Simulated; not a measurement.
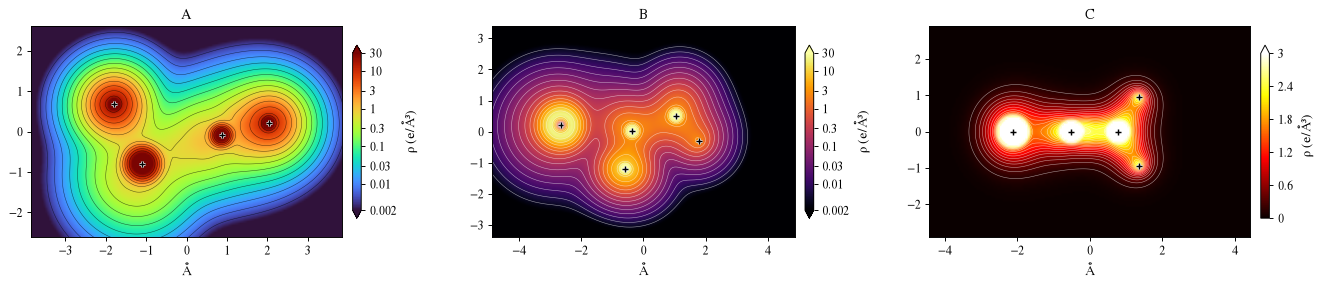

The electron density of 3 systems, each on a plane through atoms (crosses mark nuclei in the plane).

Theory: isolated molecule in a Gaussian basis; Kohn-Sham density functional theory, functional PBE0.

System 1: C₂H₃S (SMILES C=C=[SH+]) (charge +1), the plane of atoms C2, C1 and H6. Geometry: BLYP-D3(BJ)/def2-SVP.

```xyz
6

C     0.3732    0.6113    0.8420
C     0.3270   -0.4803    0.1362
S     0.1618   -1.9047   -0.6111
H     1.1607    0.7626    1.6094
H     0.9502   -1.6388   -1.7184
H    -0.3637    1.4261    0.6837
```

System 2: BFOSi, the molecular plane. Geometry: PBE0-D3(BJ)/def2-SVP.

```yaml
atoms:
  - { symbol: B, position_ang: [-0.7969, 0.3878, -0.1862] }
  - { symbol: F, position_ang: [1.1615, 1.1378, 1.6392] }
  - { symbol: O, position_ang: [-1.9577, 0.3536, -0.5083] }
  - { symbol: Si, position_ang: [1.2551, 0.3537, 0.2085] }
```

System 3: C₂H₃InO (SMILES C[C-]1[O][In+]1), the plane of atoms C2, C1 and H6. Geometry: PBE0-D3(BJ)/def2-SVP; core potentials replace the inner electrons of In.

```xyz
7

C    -0.7167   -0.3087   -0.3095
C     0.5547   -0.5946   -1.0482
In    1.9204   -1.7171   -2.5368
O     1.5563    0.0987   -0.8473
H    -1.5197   -0.1147   -1.0389
H    -0.6090    0.5468    0.3782
H    -1.0196   -1.2109    0.2463
```

Match each panel to its system.

Panel A is system 2, BFOSi: the plane holds B, F, O and Si. B–O (1.21 Å): ρ at the midpoint is about 3.1 e/Å³. Panel B is system 3, C₂H₃InO: the plane holds C, In, O and H. C–O (1.23 Å): ρ is about 3.2 e/Å³ halfway. Panel C is system 1, C₂H₃S: the plane holds C, S and H. C–C (1.30 Å): the density is about 2.5 e/Å³ at the midpoint.

Cost: 3 timed runs behind this (inputs of 4 to 7 atoms) took 8.7 to 14 s of wall time each, on 1 to 2 threads of Intel Xeon at 2.5 GHz (Skylake/Cascade Lake). Launch command of the longest: `dft run input.yaml --threads 2 --pin off --max-ram 4350MiB --events-out events.jsonl --progress --plain --runs-dir runs`. The hosts were shared, and the program was a development build.
